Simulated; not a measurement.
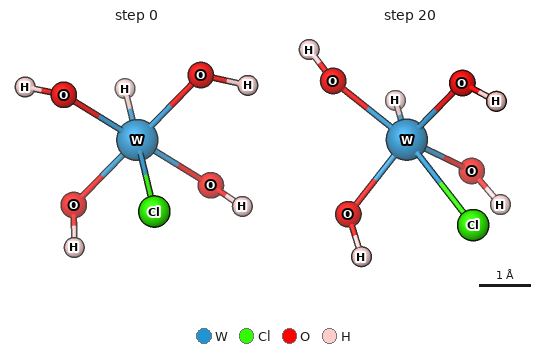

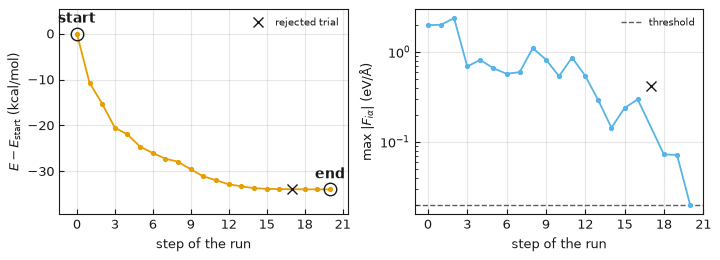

First and last geometry of a relaxation of WH5O4Cl, with the history of the run. The picture is a ball-and-stick view, seen face on.

The run prepares the start of a later molecular dynamics calculation, from a guessed geometry.

Theory: RKS B3LYP-D4/def2-SVP. Settings: no spin polarisation; force threshold 0.02 eV/Å; at most 40 steps.

Question: What do the curves and the structures tell?

Answer: It converged. An H atom moves most after the best rigid fit: 1.35 Å. By element the largest moves are H 1.35 Å, Cl 1.06 Å, O 0.77 Å, W 0.07 Å. Among the contacts that change: Cl–W 2.390 → 2.574 Å, O–W 1.940 → 1.872 Å, H–O 1.010 → 0.965 Å, H–W 1.720 → 1.693 Å. Bond angles that change, for instance: Cl–W–O 90.0° → 136.0°, O–W–O 180.0° → 144.2°, O–W–O 180.0° → 145.5°. Over 19 accepted moves (20 points after the start) the energy falls by 34.0 kcal/mol. The largest force component goes from 2 to 0.02 eV/Å. The line search rejected the trial step at point 17 of the run, counted from 0.

Run time: the B3LYP-D4/def2-SVP relaxation behind this (11 atoms in its input) took 44 s of wall time on 4 threads of Intel Xeon 6975P-C (Granite Rapids), with a peak memory of 0.37 GiB. The host was shared with other jobs. The program was a development build.
